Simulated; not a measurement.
Frequency calculation, with input and output: BH₂Cl

- system: BH₂Cl, SMILES BCl
- method: HF/3-21G, RHF

The geometry was optimised with HF/3-21G.

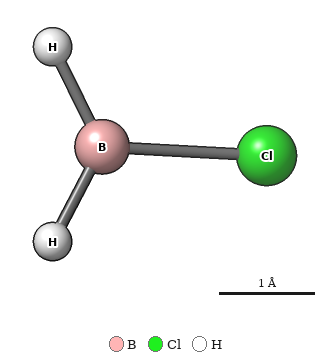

Figure 1. The input geometry (ball-and-stick view, seen at a tilt). Bond lengths as drawn: B–Cl 1.80 Å and B–H 1.18 Å.

**The input**
```yaml
crystal:
  periodic: [false, false, false]
  atoms:
    - {symbol: B, position_ang: [-0.139236, 0.028012, -0.087374]}
    - {symbol: Cl, position_ang: [1.401420, -0.405549, 0.740753]}
    - {symbol: H, position_ang: [-1.110115, -0.553277, 0.233253]}
    - {symbol: H, position_ang: [-0.096568, 0.870515, -0.906932]}
basis:
  gaussian:
    orbitals: 3-21G.json
hamiltonian:
  xc: hf
phonons:
  temperatures:
    t_min: 298.15
    t_max: 298.15
    t_step: 1
```

Run as:
```bash
dft run input.yaml --threads 1 --pin off --max-ram 3480MiB --events-out events.jsonl --progress --plain --runs-dir runs
```

**Log**
```
Functional definition: HF
  name "HF"
  exchange = exact_x
  correlation = 0
337 factors; integrals over basis functions are off by at most 6.1e-4 eV
mean field evaluation 1: about -13142.7562 eV, gradient 1.2e1 eV
mean field evaluation 2: about -13142.7552 eV, gradient 1.2e1 eV
mean field evaluation 4: about -13143.3893 eV, gradient 1.2e0 eV
mean field evaluation 8: about -13143.3955 eV, gradient 1.9e-5 eV
mean field -13143.39551623 eV, -483.0108763080 hartree, gradient 6.0e-5 eV, S^2 0.000000; 0 other end points of the search recorded, 0 dependent functions left out
the calculation of the forces begins
reference -13143.39551623 eV, -483.0108763080 hartree; 12, 12 occupied and 14, 14 virtual orbitals, 337 factors
these checks for a lower state are left out or cut short: stability, starts, cluster_reference, orbital_swaps, neighbouring_geometries, increment
337 factors; integrals over basis functions are off by at most 6.1e-4 eV
mean field evaluation 16: about -13143.3954 eV, gradient 1.2e-6 eV
mean field -13143.39542133 eV, -483.0108728203 hartree, gradient 1.8e-6 eV, S^2 0.000000; 0 other end points of the search recorded, 0 dependent functions left out
the calculation of the forces begins
reference -13143.39542133 eV, -483.0108728203 hartree; 12, 12 occupied and 14, 14 virtual orbitals, 337 factors
these checks for a lower state are left out or cut short: stability, starts, cluster_reference, orbital_swaps, neighbouring_geometries, increment
337 factors; integrals over basis functions are off by at most 6.1e-4 eV
mean field -13143.39542091 eV, -483.0108728051 hartree, gradient 1.8e-6 eV, S^2 0.000000; 0 other end points of the search recorded, 0 dependent functions left out
the calculation of the forces begins
reference -13143.39542091 eV, -483.0108728051 hartree; 12, 12 occupied and 14, 14 virtual orbitals, 337 factors
these checks for a lower state are left out or cut short: stability, starts, cluster_reference, orbital_swaps, neighbouring_geometries, increment
337 factors; integrals over basis functions are off by at most 6.1e-4 eV
mean field -13143.39549348 eV, -483.0108754719 hartree, gradient 1.8e-6 eV, S^2 0.000000; 0 other end points of the search recorded, 0 dependent functions left out
the calculation of the forces begins
reference -13143.39549348 eV, -483.0108754719 hartree; 12, 12 occupied and 14, 14 virtual orbitals, 337 factors
these checks for a lower state are left out or cut short: stability, starts, cluster_reference, orbital_swaps, neighbouring_geometries, increment
337 factors; integrals over basis functions are off by at most 6.1e-4 eV
mean field evaluation 32: about -13143.3970 eV, gradient 1.1e-1 eV
mean field -13143.39549331 eV, -483.0108754655 hartree, gradient 1.8e-6 eV, S^2 0.000000; 0 other end points of the search recorded, 0 dependent functions left out
the calculation of the forces begins
reference -13143.39549331 eV, -483.0108754655 hartree; 12, 12 occupied and 14, 14 virtual orbitals, 337 factors
these checks for a lower state are left out or cut short: stability, starts, cluster_reference, orbital_swaps, neighbouring_geometries, increment
337 factors; integrals over basis functions are off by at most 6.1e-4 eV
mean field -13143.39548020 eV, -483.0108749841 hartree, gradient 1.7e-6 eV, S^2 0.000000; 0 other end points of the search recorded, 0 dependent functions left out
the calculation of the forces begins
reference -13143.39548020 eV, -483.0108749841 hartree; 12, 12 occupied and 14, 14 virtual orbitals, 337 factors
these checks for a lower state are left out or cut short: stability, starts, cluster_reference, orbital_swaps, neighbouring_geometries, increment
337 factors; integrals over basis functions are off by at most 6.1e-4 eV
mean field -13143.39548124 eV, -483.0108750222 hartree, gradient 2.3e-6 eV, S^2 0.000000; 0 other end points of the search recorded, 0 dependent functions left out
the calculation of the forces begins
reference -13143.39548124 eV, -483.0108750222 hartree; 12, 12 occupied and 14, 14 virtual orbitals, 337 factors
these checks for a lower state are left out or cut short: stability, starts, cluster_reference, orbital_swaps, neighbouring_geometries, increment
337 factors; integrals over basis functions are off by at most 6.1e-4 eV
mean field -13143.39548103 eV, -483.0108750146 hartree, gradient 1.8e-6 eV, S^2 0.000000; 0 other end points of the search recorded, 0 dependent functions left out
the calculation of the forces begins
reference -13143.39548103 eV, -483.0108750146 hartree; 12, 12 occupied and 14, 14 virtual orbitals, 337 factors
these checks for a lower state are left out or cut short: stability, starts, cluster_reference, orbital_swaps, neighbouring_geometries, increment
337 factors; integrals over basis functions are off by at most 6.1e-4 eV
mean field evaluation 64: about -13143.3955 eV, gradient 1.8e-6 eV
mean field -13143.39548160 eV, -483.0108750353 hartree, gradient 1.8e-6 eV, S^2 0.000000; 0 other end points of the search recorded, 0 dependent functions left out
the calculation of the forces begins
reference -13143.39548160 eV, -483.0108750353 hartree; 12, 12 occupied and 14, 14 virtual orbitals, 337 factors
Total energy: -13143.39551623 eV, -483.0108763080 hartree
Atom 0 at    -0.139236     0.028012    -0.087374 Å, force     0.000007    -0.000002     0.000004 eV/Å
Atom 1 at     1.401420    -0.405549     0.740753 Å, force     0.000044    -0.000012     0.000023 eV/Å
Atom 2 at    -1.110115    -0.553277     0.233253 Å, force    -0.000140    -0.000154     0.000115 eV/Å
Atom 3 at    -0.096568     0.870515    -0.906932 Å, force     0.000089     0.000168    -0.000142 eV/Å
Dipole moment:    -0.351520     0.098923    -0.188948 e Å
Vibrations: 740.41 936.66 1070.86 1314.19 2794.80 2922.67 cm⁻¹, zero-point energy 0.606258 eV
```

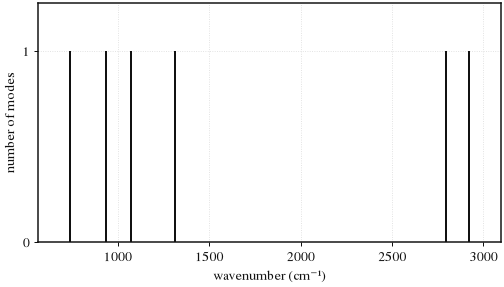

Figure 2. Harmonic vibrational wavenumbers from the force constants; neighbouring modes closer than 10 cm⁻¹ are counted in one stick. 6 modes from 740 to 2923 cm⁻¹, none imaginary.

**Key numbers**

```json
{"quantity": "outcome", "value": "converged"}
{"quantity": "total energy", "value": "−483.010876 hartree"}
{"quantity": "basis functions", "value": "26"}
{"quantity": "largest force", "value": "0.000 eV/Å"}
{"quantity": "zero-point energy", "value": "0.022280 hartree"}
{"quantity": "dipole moment", "value": "1.97 D"}
{"quantity": "wavenumbers, lowest and highest", "value": "740 and 2923 cm⁻¹"}
{"quantity": "hardware", "value": "1 thread of Intel Xeon (Granite Rapids), 16 GiB of memory available, shared host"}
{"quantity": "wall time", "value": "0.68 s"}
{"quantity": "peak memory", "value": "0.088 GiB"}
```
